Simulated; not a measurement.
**WSe: a scan of the volume**

The task, for WSe: follow the energy without spin against volume.

Method: DFT r2SCAN+U, scalar-relativistic, plane waves, PAW.

5 further runs of the same task are left out: 5 that didn't finish. Runs told in other sessions of the task aren't counted.

### 1 The starting structure

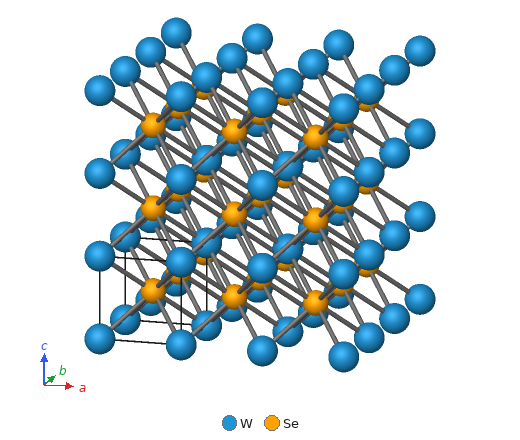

The starting structure, seen slightly off an axis (tungsten blue, selenium orange). 3×3×3 cells are drawn. Atoms on the faces are drawn again on the opposite ones.

As a file:

```xyz
2
Lattice="3.5371 0.0000 0.0000 0.0000 3.5371 0.0000 0.0000 0.0000 3.5371" Properties=species:S:1:pos:R:3 pbc="T T T"
W     0.0000    0.0000    0.0000
Se    1.7685    1.7685    1.7685
```

This cell was relaxed beforehand with the same method: volume 22.13 Å³/atom, gap on the mesh none (metal), site moments up to 3.6 μB.

The structure is invented: a known structure type filled with these elements, not a reported compound.

### 2 V/V0 = 0.8, start: no spin polarisation

The input, input.yaml:

```yaml
crystal:
  lattice:
    - [3.2835523316, 0.0, 0.0]
    - [0.0, 3.2835523316, 0.0]
    - [0.0, 0.0, 3.2835523316]
  atoms:
    - { symbol: W, position: [0.0, 0.0, 0.0] }
    - { symbol: Se, position: [0.5, 0.5, 0.5] }
basis:
  ecutwfc: 500
kpoints:
  mp_grid: { grid: [12, 12, 12] }
hamiltonian:
  xc: r2scan
  hubbard: { sites: [{ species: W, l: d, u_eff: 6.2 }] }
scf:
  occupations: { method: gaussian, width: 0.1 }
output:
  forces: true
  stress: true
  eigenvalues: true
  write_density: true
  write_potential: true
  elf: true
  volumetric_format: npy
```

Command:

```console
$ dft run input.yaml --threads 1 --pin off --max-ram 2560MiB --backend cpu --events-out ev --progress --plain --runs-dir out
```

The program printed:

```text
Warning: RAYON_NUM_THREADS=1 ignored (pool sized by the plan → 1); use --threads N
W: projections on atomic orbitals take those of the free atom [Kr 4d10 4f14] 5s2 5p6 5d4 6s2, of charge +0.00 (hamiltonian.pseudopotentials.projection_atoms); the dataset's partial waves leave at most 6.5e-5 of an orbital's norm unspanned inside its sphere
Se: projections on atomic orbitals take those of the free atom [Ar] 3d10 4s2 4p4, of charge +0.00 (hamiltonian.pseudopotentials.projection_atoms); the dataset's partial waves leave at most 2.3e-6 of an orbital's norm unspanned inside its sphere
Engine: dft, x86_64-unknown-linux-gnu
Pseudopotentials: kind: paw
Pseudopotential: W, paw, valence charge 14, recommended cutoff 500 eV (meta_gga), W.paw
Pseudopotential: Se, paw, valence charge 16, recommended cutoff 500 eV (meta_gga), Se.paw
Functional definition: r2SCAN
  parameter k0 = 0.174
  parameter k1 = 0.065
  parameter a1 = 4.9479
  exchange = r2scan_x(k0 = k0, k1 = k1, a1 = a1)
  correlation = r2scan_c
Crystal: 2 atoms, lattice volume = 35.402 Å³
Basis set: ecut = 500 eV, 895 PW (Γ), exchange–correlation on 96×96×96 points (64 copies of the dense FFT grid, shifted against one another)
Bands: 19, of which v1, the nominal top of the filled ones, is band 15 counted from 1 (14 counted from 0)
Symmetry: 48 space group operations
Space group: Pm-3m (ITA 221), of the structure as read, at distance tolerance 3.3e-5 Å
k-points: 84 of 1728
Non-local potential: W, projectors of the file, l = 0: 3, l = 1: 2, l = 2: 2, l = 3: 1
Non-local potential: Se, projectors of the file, l = 0: 2, l = 1: 2, l = 2: 3, l = 3: 1
PAW form: soft (Blöchl's): semilocal exchange-correlation on the pseudo side does not see the compensation charge
PAW frozen core: W, regenerated for the run's functional (the file was generated under x = pbe(κ = 0.804, μ = 0.2195149727645171), c = pbe(β = 0.06672455060314922))
PAW frozen core: Se, regenerated for the run's functional (the file was generated under x = pbe(κ = 0.804, μ = 0.2195149727645171), c = pbe(β = 0.06672455060314922))
PAW one-centre angular grid: W, 590 points (default); XC on 160 Gauss nodes
PAW one-centre angular grid: Se, 590 points (default); XC on 160 Gauss nodes
Initial density: superposition of atomic densities (chi_scale 0.1, normalization cell, long waves kept (reshape's long-wave potential 0.00 eV rms))
Initial wavefunctions: pseudopotential atomic-orbital guess
Functional: x = r2scan, c = r2scan; τ floored in thin density (d = 2e-4 eV/Å³)
iter 1 solved again at ethr=6.93e-4 eV; its pass at ethr=3.10e-3 eV (dr2=2.08e-1 eV) is discarded
SCF iter   1: F=—  HF=-15865.692672 eV  |F-HF|=—  |Δ(HF+E_count)|=         —  Δρ=2.78e-2  dr2=2.07e-1  dr2_τ=1.20e-2  ethr=6.93e-4  ⟨swp⟩=1.0  Hψ=8831  notcnv=0
preconditioner: auto → none  [metal: Δε(μ)=0.006 eV  Ē_g=8.222 eV  σ=0.100 eV  W_gap=0.03  n_scr=6 (ndim 8)  ℏωp=21.6 eV  f_vac=0.000  D(μ)=2.03/eV (n_scr^D=18)  sad-step TF]
SCF iter   2: F=—  HF=-15866.138999 eV  |F-HF|=—  |Δ(HF+E_count)|=   4.46e-1  Δρ=2.06e-2  dr2=1.03e-1  dr2_τ=7.43e-3  ethr=6.91e-4  ⟨swp⟩=2.0  Hψ=2350  notcnv=0
SCF iter   3: F=—  HF=-15866.655616 eV  |F-HF|=—  |Δ(HF+E_count)|=   5.17e-1  Δρ=2.60e-2  dr2=2.89e-1  dr2_τ=2.87e-2  ethr=3.44e-4  ⟨swp⟩=2.6  Hψ=3279  notcnv=0  defer=9
SCF iter   4: F=—  HF=-15866.723573 eV  |F-HF|=—  |Δ(HF+E_count)|=   6.80e-2  Δρ=1.95e-2  dr2=3.82e-2  dr2_τ=3.97e-3  ethr=3.44e-4  ⟨swp⟩=2.2  Hψ=2803  notcnv=0  defer=11
SCF iter   5: F=—  HF=-15866.711727 eV  |F-HF|=—  |Δ(HF+E_count)|=   1.18e-2  Δρ=1.89e-2  dr2=4.72e-2  dr2_τ=4.65e-3  ethr=1.27e-4  ⟨swp⟩=1.4  Hψ=2246  notcnv=0  defer=7
SCF iter   6: F=—  HF=-15866.620899 eV  |F-HF|=—  |Δ(HF+E_count)|=   9.08e-2  Δρ=1.75e-2  dr2=3.32e-2  dr2_τ=4.87e-3  ethr=1.27e-4  ⟨swp⟩=2.5  Hψ=2668  notcnv=0  defer=7
SCF iter   7: F=—  HF=-15866.561169 eV  |F-HF|=—  |Δ(HF+E_count)|=   5.97e-2  Δρ=1.78e-2  dr2=4.18e-2  dr2_τ=3.37e-3  ethr=1.11e-4  ⟨swp⟩=2.2  Hψ=2843  notcnv=0  defer=6
SCF iter   8: F=—  HF=-15866.497690 eV  |F-HF|=—  |Δ(HF+E_count)|=   6.35e-2  Δρ=1.76e-2  dr2=5.70e-2  dr2_τ=6.37e-3  ethr=1.11e-4  ⟨swp⟩=2.2  Hψ=2489  notcnv=0  defer=7
SCF iter   9: F=—  HF=-15866.298930 eV  |F-HF|=—  |Δ(HF+E_count)|=   1.99e-1  Δρ=1.92e-2  dr2=8.19e-2  dr2_τ=5.77e-3  ethr=1.11e-4  ⟨swp⟩=2.7  Hψ=3319  notcnv=0  defer=8
SCF iter  10: F=—  HF=-15865.877348 eV  |F-HF|=—  |Δ(HF+E_count)|=   4.22e-1  Δρ=2.09e-2  dr2=4.46e-2  dr2_τ=4.83e-3  ethr=1.11e-4  ⟨swp⟩=2.2  Hψ=3121  notcnv=0  defer=11
SCF iter  11: F=—  HF=-15866.314289 eV  |F-HF|=—  |Δ(HF+E_count)|=   4.37e-1  Δρ=1.83e-2  dr2=3.78e-2  dr2_τ=5.35e-3  ethr=1.11e-4  ⟨swp⟩=2.0  Hψ=3223  notcnv=0  defer=13
SCF iter  12: F=—  HF=-15866.711041 eV  |F-HF|=—  |Δ(HF+E_count)|=   3.97e-1  Δρ=1.83e-2  dr2=3.71e-2  dr2_τ=7.57e-3  ethr=1.11e-4  ⟨swp⟩=2.0  Hψ=3215  notcnv=0  defer=13
SCF iter  13: F=—  HF=-15866.670428 eV  |F-HF|=—  |Δ(HF+E_count)|=   4.06e-2  Δρ=4.75e-2  dr2=4.55e-1  dr2_τ=4.50e-2  ethr=1.11e-4  ⟨swp⟩=3.2  Hψ=3954  notcnv=0  defer=11  recentre
SCF iter  14: F=—  HF=-15867.131123 eV  |F-HF|=—  |Δ(HF+E_count)|=   4.61e-1  Δρ=3.68e-2  dr2=2.61e-1  dr2_τ=2.37e-2  ethr=1.11e-4  ⟨swp⟩=2.6  Hψ=3127  notcnv=0
SCF iter  15: F=—  HF=-15867.388197 eV  |F-HF|=—  |Δ(HF+E_count)|=   2.57e-1  Δρ=2.28e-2  dr2=5.95e-2  dr2_τ=8.97e-3  ethr=1.11e-4  ⟨swp⟩=2.5  Hψ=3685  notcnv=0
SCF iter  16: F=—  HF=-15866.568657 eV  |F-HF|=—  |Δ(HF+E_count)|=   8.20e-1  Δρ=1.71e-2  dr2=3.00e-2  dr2_τ=1.93e-3  ethr=1.11e-4  ⟨swp⟩=2.0  Hψ=3354  notcnv=0
SCF iter  17: F=—  HF=-15866.509616 eV  |F-HF|=—  |Δ(HF+E_count)|=   5.90e-2  Δρ=1.73e-2  dr2=4.42e-2  dr2_τ=4.59e-3  ethr=9.99e-5  ⟨swp⟩=1.5  Hψ=2233  notcnv=0
SCF iter  18: F=—  HF=-15866.731234 eV  |F-HF|=—  |Δ(HF+E_count)|=   2.22e-1  Δρ=1.96e-2  dr2=4.80e-2  dr2_τ=5.80e-3  ethr=9.99e-5  ⟨swp⟩=2.1  Hψ=2204  notcnv=0
SCF iter  19: F=—  HF=-15866.897789 eV  |F-HF|=—  |Δ(HF+E_count)|=   1.67e-1  Δρ=2.34e-2  dr2=6.34e-2  dr2_τ=8.25e-3  ethr=9.99e-5  ⟨swp⟩=1.1  Hψ=2202  notcnv=0  defer=3
SCF iter  20: F=—  HF=-15866.085528 eV  |F-HF|=—  |Δ(HF+E_count)|=   8.12e-1  Δρ=2.02e-2  dr2=7.91e-2  dr2_τ=9.30e-3  ethr=9.99e-5  ⟨swp⟩=2.8  Hψ=3398  notcnv=0  defer=4
SCF iter  21: F=-15866.321750 eV  HF=-15866.240949 eV  |F-HF|=8.08e-2  |Δ(HF+E_count)|=   1.55e-1  Δρ=1.70e-2  dr2=5.14e-2  dr2_τ=6.13e-3  ethr=9.99e-5  ⟨swp⟩=1.4  Hψ=2624  notcnv=0  defer=5
SCF iter  22: F=-15866.176579 eV  HF=-15866.070897 eV  |F-HF|=1.06e-1  |Δ(HF+E_count)|=   1.70e-1  Δρ=2.01e-2  dr2=7.39e-2  dr2_τ=9.32e-3  ethr=9.99e-5  ⟨swp⟩=2.0  Hψ=2301  notcnv=0  defer=5
SCF iter  23: F=-15866.021180 eV  HF=-15865.903140 eV  |F-HF|=1.18e-1  |Δ(HF+E_count)|=   1.68e-1  Δρ=2.24e-2  dr2=9.53e-2  dr2_τ=1.22e-2  ethr=9.99e-5  ⟨swp⟩=1.2  Hψ=2558  notcnv=0  defer=4
SCF iter  24: F=-15866.257594 eV  HF=-15866.157901 eV  |F-HF|=9.97e-2  |Δ(HF+E_count)|=   2.55e-1  Δρ=1.75e-2  dr2=4.91e-2  dr2_τ=6.85e-3  ethr=9.99e-5  ⟨swp⟩=2.4  Hψ=2782  notcnv=0  defer=4
SCF iter  25: F=-15866.451713 eV  HF=-15866.346415 eV  |F-HF|=1.05e-1  |Δ(HF+E_count)|=   1.89e-1  Δρ=1.66e-2  dr2=3.79e-2  dr2_τ=5.35e-3  ethr=9.99e-5  ⟨swp⟩=2.7  Hψ=3340  notcnv=0  defer=8
SCF iter  26: F=-15866.453481 eV  HF=-15866.345377 eV  |F-HF|=1.08e-1  |Δ(HF+E_count)|=   1.04e-3  Δρ=1.65e-2  dr2=3.47e-2  dr2_τ=5.14e-3  ethr=9.99e-5  ⟨swp⟩=1.0  Hψ=1986  notcnv=0  defer=9
SCF iter  27: F=-15866.535169 eV  HF=-15866.425778 eV  |F-HF|=1.09e-1  |Δ(HF+E_count)|=   8.04e-2  Δρ=1.66e-2  dr2=3.56e-2  dr2_τ=5.16e-3  ethr=9.99e-5  ⟨swp⟩=1.4  Hψ=1968  notcnv=0  defer=9
SCF iter  28: F=-15866.476508 eV  HF=-15866.363316 eV  |F-HF|=1.13e-1  |Δ(HF+E_count)|=   6.25e-2  Δρ=1.59e-2  dr2=2.99e-2  dr2_τ=4.02e-3  ethr=9.99e-5  ⟨swp⟩=1.4  Hψ=2298  notcnv=0  defer=8
SCF iter  29: F=-15866.523650 eV  HF=-15866.403239 eV  |F-HF|=1.20e-1  |Δ(HF+E_count)|=   3.99e-2  Δρ=1.56e-2  dr2=2.62e-2  dr2_τ=4.19e-3  ethr=9.97e-5  ⟨swp⟩=1.1  Hψ=2173  notcnv=0  defer=8
SCF iter  30: F=-15866.641046 eV  HF=-15866.529288 eV  |F-HF|=1.12e-1  |Δ(HF+E_count)|=   1.26e-1  Δρ=1.78e-2  dr2=4.64e-2  dr2_τ=7.29e-3  ethr=8.74e-5  ⟨swp⟩=2.3  Hψ=2656  notcnv=0  defer=8
SCF iter  31: F=-15867.001380 eV  HF=-15866.819823 eV  |F-HF|=1.82e-1  |Δ(HF+E_count)|=   2.91e-1  Δρ=2.34e-2  dr2=7.82e-2  dr2_τ=1.26e-2  ethr=3.33e-6  ⟨swp⟩=3.5  Hψ=9597  notcnv=0
Mixer restart at iter 31: flushing history
iteration 31: the SCF's residuals had fallen too slowly under its mixing. It goes on by minimising its free energy, and can end on another state than longer mixing would; under `scf.algorithm: density_mixing` no SCF does so, but by `scf.convergence.dm_fallback`
SCF iter  32: F=—  HF=-15867.756667 eV  |F-HF|=—  |Δ(HF+E_count)|=   9.37e-1  Δρ=8.09e-3  dr2=1.81e-2  dr2_τ=5.36e-3  ethr=3.33e-6  ⟨swp⟩=3.5  Hψ=13773  notcnv=0
SCF iter  33: F=—  HF=-15867.748268 eV  |F-HF|=—  |Δ(HF+E_count)|=   8.40e-3  Δρ=2.55e-3  dr2=3.05e-3  dr2_τ=6.16e-4  ethr=3.33e-6  ⟨swp⟩=3.0  Hψ=8714  notcnv=0
SCF iter  34: F=—  HF=-15867.747349 eV  |F-HF|=—  |Δ(HF+E_count)|=   9.19e-4  Δρ=2.51e-4  dr2=2.02e-5  dr2_τ=3.81e-6  ethr=3.33e-6  ⟨swp⟩=3.2  Hψ=8235  notcnv=0
SCF iter  35: F=—  HF=-15867.747339 eV  |F-HF|=—  |Δ(HF+E_count)|=   9.95e-6  Δρ=2.08e-5  dr2=1.58e-7  dr2_τ=1.68e-8  ethr=6.72e-8  ⟨swp⟩=1.5  Hψ=4312  notcnv=0
SCF iter  36: F=-15867.747339 eV  HF=-15867.747339 eV  |F-HF|=4.33e-10  |Δ(HF+E_count)|=   3.59e-8  Δρ=1.20e-6  dr2=5.82e-10  dr2_τ=5.19e-11  ethr=3.33e-10  ⟨swp⟩=6.3  Hψ=9224  notcnv=0
SCF iter  37: F=-15867.747339 eV  HF=-15867.747339 eV  |F-HF|=4.40e-10  |Δ(HF+E_count)|=  3.64e-12  Δρ=1.20e-6  dr2=5.82e-10  dr2_τ=5.19e-11  ethr=1.94e-12  ⟨swp⟩=5.1  Hψ=9438  notcnv=0
SCF 1 converged in 37 iterations: F = -15867.747339 eV  dr2 = 5.82e-10
SCF converged after 37 iterations
Free energy (F): -15867.747339 eV
Harris-Foulkes:  -15867.747339 eV  (|F-HF|=4.40e-10)
Internal energy: -15867.747339 eV  (E = F + TS)
E sigma→0 (E₀):  -15867.747339 eV
Fermi energy:    17.453799 eV
--- Per-component energies (eV) ---
  E_band       = -432.625824
  E_kinetic    = 575.669995
  E_local      = -2639.128716  (includes V_loc(G=0)·N_el)
  E_nonlocal   = -590.531719
  E_hartree    = 1252.043735
  E_xc         = -347.576454
  E_vxc        = -364.638741  (∫ρ·V_xc dr)
  E_hubbard    = 3.310316  (on-site DFT+U / exact-exchange correction)
  E_vhub       = -8.459046  (the Hubbard potential's part of the band-sum identity)
  E_paw        = -10519.380633  (= ΣΔE_a)
  E_vpaw       = 72.535714  (= ΣTr[D̂ρ^β])
  E_aug_tail   = -0.000267  (compensation charges beyond the density's cutoff)
  E_vtau       = 17.838660  (kinetic-family band-sum trace: ∫τ·v_τ [+ j·A + Jᵃ·Aᵃ] dr)
  E_ewald      = -3599.800879
  E_core_change = -2.352719  (= ΣΔE_core)
  E_smearing   = -0.000000  (= −TS)
  E_closure    = 0.000000  (closes the sum)
  Σ components = -15867.747339   (vs F -15867.747339, Δ=0.00e0)
--- Forces (eV/Å), atoms counted from 1 ---
  atom   1  W     -0.00000000     0.00000000    -0.00000000
  atom   2  Se    -0.00000000     0.00000000     0.00000000
  max |Σ_I F_I| component: 4.73e-30 eV/Å
--- Stress (GPa, compression-positive) ---
       11.062627       0.000000       0.000000
       -0.000000      11.062627       0.000000
        0.000000       0.000000      11.062627
  P = ⅓ Tr σ = 11.0626 GPa (110.626 kbar)
--- Band table (eV; the first three rows and the last of 84) ---
  k-point 0: bands = ["-58.8387", "-31.6788", "-31.6788", "-31.6787", "-31.6787", "-31.6787", "-22.3914", "-22.3914", "-22.3914", "0.7789", "11.0728", "11.0728", "15.2444", "15.2444", "15.2444", "18.3531", "20.4985", "20.4985", "20.4985"]
  k-point 1: bands = ["-58.8384", "-31.6788", "-31.6788", "-31.6787", "-31.6787", "-31.6784", "-22.4041", "-22.3904", "-22.3904", "0.8624", "11.0199", "11.1176", "14.7973", "15.2048", "15.2048", "18.9881", "20.5202", "20.5891", "20.5891"]
  k-point 2: bands = ["-58.8380", "-31.6792", "-31.6792", "-31.6787", "-31.6785", "-31.6773", "-22.4379", "-22.3875", "-22.3875", "1.1034", "10.6614", "11.2442", "14.3741", "15.0976", "15.0976", "20.1271", "20.5806", "20.8579", "20.8579"]
  k-point 83: bands = ["-58.8214", "-31.6822", "-31.6822", "-31.6822", "-31.6702", "-31.6702", "-22.5188", "-22.5188", "-22.5188", "4.3566", "11.0377", "11.0377", "11.0377", "16.9153", "16.9153", "19.6758", "19.6758", "19.6758", "23.3863"]
Occupation matrices written to <dir>
```

It took 94 s on 1 thread of Intel Xeon at 2.50GHz (Skylake/Cascade Lake), shared host; peak memory 0.54 GiB.

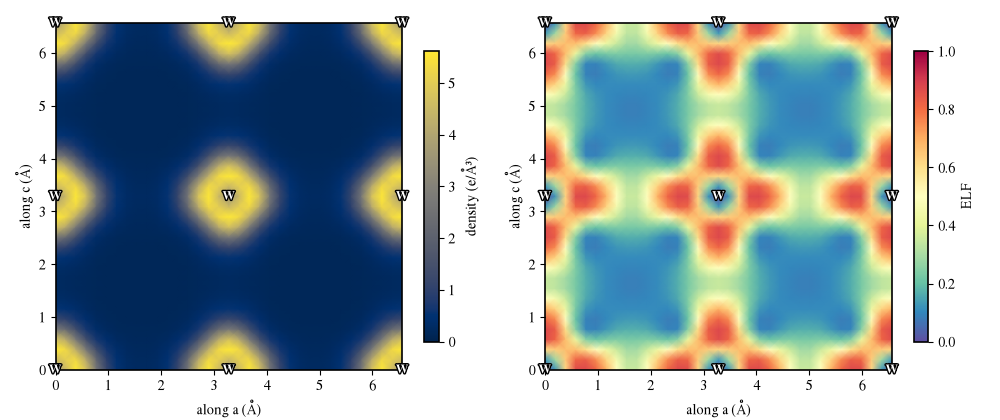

Density (left) and ELF (right) in a lattice plane of the grid's cell (edges 3.28 and 3.28 Å, at 0.000 of the third edge), which holds W. Only atoms in the plane are labelled. Both are smooth fields of the valence electrons: close to the nuclei they are not physical.

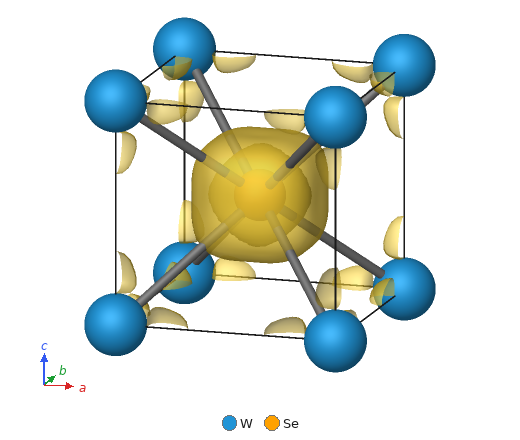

Surface of ELF = 0.75, drawn in one cell.

Outside the cores ELF peaks at 0.81 in the shell around Se, 0.8 Å from Se.

This run gives -7933.8737 eV/atom at zero smearing, pressure 11.06 GPa and a gap of 1.04 eV on the mesh.

### 3 V/V0 = 0.86, start: no spin polarisation

Changes to input.yaml since step 2:

```diff
@@ -2,5 +2,5 @@
   lattice:
-    - [3.2835523316, 0.0, 0.0]
-    - [0.0, 3.2835523316, 0.0]
-    - [0.0, 0.0, 3.2835523316]
+    - [3.3636703756, 0.0, 0.0]
+    - [0.0, 3.3636703756, 0.0]
+    - [0.0, 0.0, 3.3636703756]
   atoms:
@@ -21,5 +21 @@
   eigenvalues: true
-  write_density: true
-  write_potential: true
-  elf: true
-  volumetric_format: npy
```

Command:

```console
$ dft run input.yaml --threads 1 --pin off --max-ram 2560MiB --backend cpu --events-out ev --progress --plain --runs-dir out
```

The program printed, shortened:

```text
Warning: RAYON_NUM_THREADS=1 ignored (pool sized by the plan → 1); use --threads N
W: projections on atomic orbitals take those of the free atom [Kr 4d10 4f14] 5s2 5p6 5d4 6s2, of charge +0.00 (hamiltonian.pseudopotentials.projection_atoms); the dataset's partial waves leave at most 6.5e-5 of an orbital's norm unspanned inside its sphere
Se: projections on atomic orbitals take those of the free atom [Ar] 3d10 4s2 4p4, of charge +0.00 (hamiltonian.pseudopotentials.projection_atoms); the dataset's partial waves leave at most 2.3e-6 of an orbital's norm unspanned inside its sphere
[...]
[... 4 set-up lines as earlier in the session ...]
[...]
Crystal: 2 atoms, lattice volume = 38.058 Å³
[...]
The result is that of the SCF that stage 1 started: 3.0 eV lower in free energy than the state whose close was followed first; 22 iterations were spent on what was left
SCF converged after 7 iterations
Free energy (F): -15867.856600 eV
[...]
E sigma→0 (E₀):  -15867.856600 eV
Fermi energy:    15.770597 eV
[...]
--- Forces (eV/Å), atoms counted from 1 ---
  atom   1  W     -0.00000000    -0.00000000    -0.00000000
  atom   2  Se    -0.00000000    -0.00000000     0.00000000
[...]
--- Stress (GPa, compression-positive) ---
        2.621660       0.000000       0.000000
       -0.000000       2.621660       0.000000
        0.000000       0.000000       2.621660
  P = ⅓ Tr σ = 2.6217 GPa (26.217 kbar)
--- Band table (eV; the first three rows and the last of 84) ---
  k-point 0: bands = ["-60.4366", "-32.9684", "-32.9684", "-32.9684", "-32.9679", "-32.9679", "-23.9772", "-23.9772", "-23.9772", "-0.0971", "9.8485", "9.8485", "13.8646", "13.8646", "13.8646", "16.2968", "19.0426", "19.0426", "19.0426"]
[...]
Occupation matrices written to <dir>
```

Run time: 92 s. Hardware: 1 thread of Intel Xeon at 2.50GHz (Skylake/Cascade Lake), shared host; peak memory 0.51 GiB.

This run gives -7933.9283 eV/atom at zero smearing, pressure 2.62 GPa and a gap of 1.06 eV on the mesh.

### 4 V/V0 = 0.92, start: no spin polarisation

Changes to input.yaml since step 3:

```diff
@@ -2,5 +2,5 @@
   lattice:
-    - [3.3636703756, 0.0, 0.0]
-    - [0.0, 3.3636703756, 0.0]
-    - [0.0, 0.0, 3.3636703756]
+    - [3.4401434751, 0.0, 0.0]
+    - [0.0, 3.4401434751, 0.0]
+    - [0.0, 0.0, 3.4401434751]
   atoms:
```

Command:

```console
$ dft run input.yaml --threads 1 --pin off --max-ram 2560MiB --backend cpu --events-out ev --progress --plain --runs-dir out
```

The program printed, shortened:

```text
Warning: RAYON_NUM_THREADS=1 ignored (pool sized by the plan → 1); use --threads N
W: projections on atomic orbitals take those of the free atom [Kr 4d10 4f14] 5s2 5p6 5d4 6s2, of charge +0.00 (hamiltonian.pseudopotentials.projection_atoms); the dataset's partial waves leave at most 6.5e-5 of an orbital's norm unspanned inside its sphere
Se: projections on atomic orbitals take those of the free atom [Ar] 3d10 4s2 4p4, of charge +0.00 (hamiltonian.pseudopotentials.projection_atoms); the dataset's partial waves leave at most 2.3e-6 of an orbital's norm unspanned inside its sphere
[...]
[... 4 set-up lines as earlier in the session ...]
[...]
Crystal: 2 atoms, lattice volume = 40.713 Å³
[...]
SCF iter   8: F=-15867.848195 eV  HF=-15867.848195 eV  |F-HF|=1.03e-9  |Δ(HF+E_count)|=   1.05e-7  Δρ=2.77e-6  dr2=2.96e-9  dr2_τ=8.27e-11  ethr=3.33e-10  ⟨swp⟩=4.6  Hψ=5911  notcnv=0
[...]
The result is that of the SCF that stage 1 started: 3.3 eV lower in free energy than the state whose close was followed first; 25 iterations were spent on what was left
SCF converged after 8 iterations
Free energy (F): -15867.848195 eV
[...]
E sigma→0 (E₀):  -15867.848195 eV
Entropy (-TS):   -0.000000 eV (-0.000 meV/atom)
Fermi energy:    14.240781 eV
[...]
--- Forces (eV/Å), atoms counted from 1 ---
  atom   1  W      0.00000000    -0.00000000     0.00000000
  atom   2  Se    -0.00000000     0.00000000     0.00000000
[...]
--- Stress (GPa, compression-positive) ---
       -3.281086       0.000000       0.000000
        0.000000      -3.281086       0.000000
        0.000000       0.000000      -3.281086
  P = ⅓ Tr σ = -3.2811 GPa (-32.811 kbar)
--- Band table (eV; the first three rows and the last of 84) ---
[... band rows left out ...]
[...]
Occupation matrices written to <dir>
```

Run time: 1.9 min. Hardware: 1 thread of Intel Xeon at 2.50GHz (Skylake/Cascade Lake), shared host; peak memory 0.54 GiB.

Read-out: -7933.9241 eV/atom at zero smearing, pressure -3.28 GPa and a gap of 0.59 eV on the mesh.

[end of part 1 of 2]
